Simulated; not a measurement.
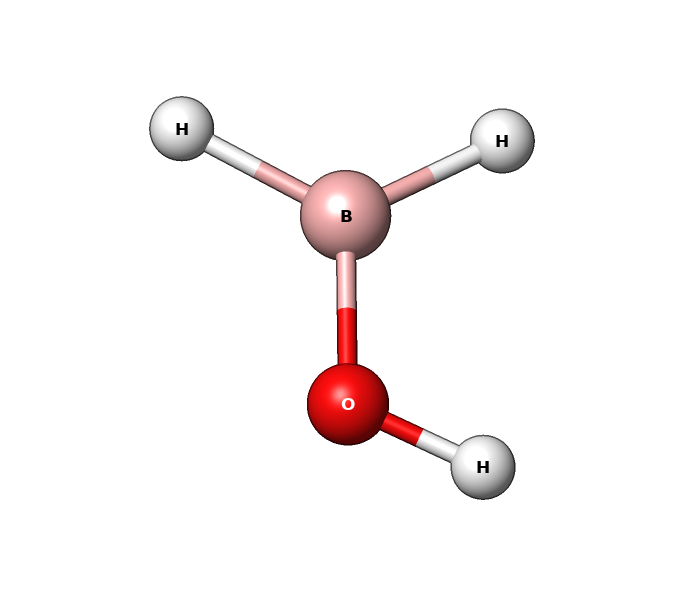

Rendered structure (ball-and-stick style). Every bond is drawn as one stick, whatever its order.

The computed structure is the end point of a PBE0-D4/def2-TZVP optimisation.

**Which formula does it have?**

BH₃O, 5 atoms: 1 boron, 3 hydrogen and 1 oxygen.

**How many bonds of each kind are drawn?**

2 B–H, 1 B–O, 1 O–H. Sticks follow a distance rule.

**Give the symmetry (Schoenflies symbol).**

Cs.

Run time: the PBE0-D4/def2-TZVP relaxation behind this (5 atoms in its input) needed 1.5 s of wall time on 4 threads (processor not recorded). The program was a development build.
